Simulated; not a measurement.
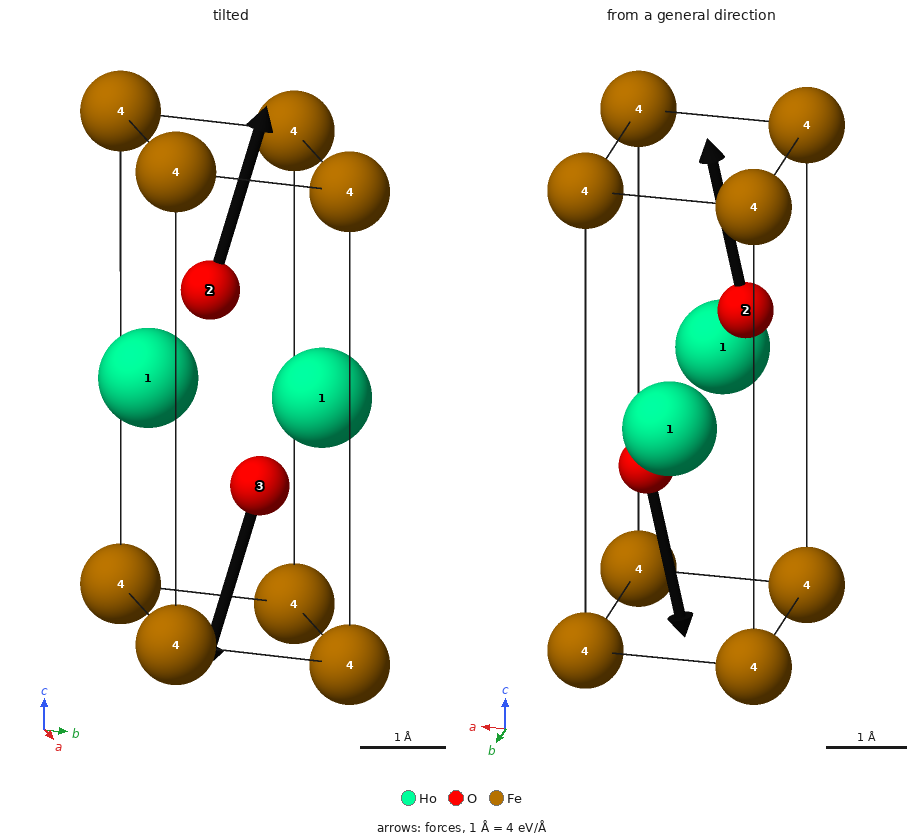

We look at a spheres-only model of the crystal slightly off an axis and from a general direction. The simulation cell is outlined; an atom on or near a face, edge or corner is repeated at each equivalent position. The arrows are the computed forces on the atoms.

System: HoFeO₂. Level of theory: DFT, PAW plane waves, BLYP. Settings were wavefunction cutoff 420 eV, Brillouin-zone sampling on a 7×7×3 mesh, Fermi-Dirac smearing of 0.1 eV, no spin polarisation (a spin-restricted run, not always the ground state).

Is this an equilibrium geometry?

Answer. No. The atoms still feel forces of up to about 7.9 eV/Å, far above a usual threshold of 0.01 to 0.03 eV/Å.

Which atom is furthest from force balance?

Answer. O2 and O3, about 7.9 eV/Å.

Shown is a generated cell, made by putting these elements into a known structure type (the compound may or may not exist in this form), as it stood before any relaxation. The program was used for an electronic-structure calculation on it.

The run behind this (4 atoms in its input) took 34 s (wall time) on one thread (processor not recorded). The program was a development build.
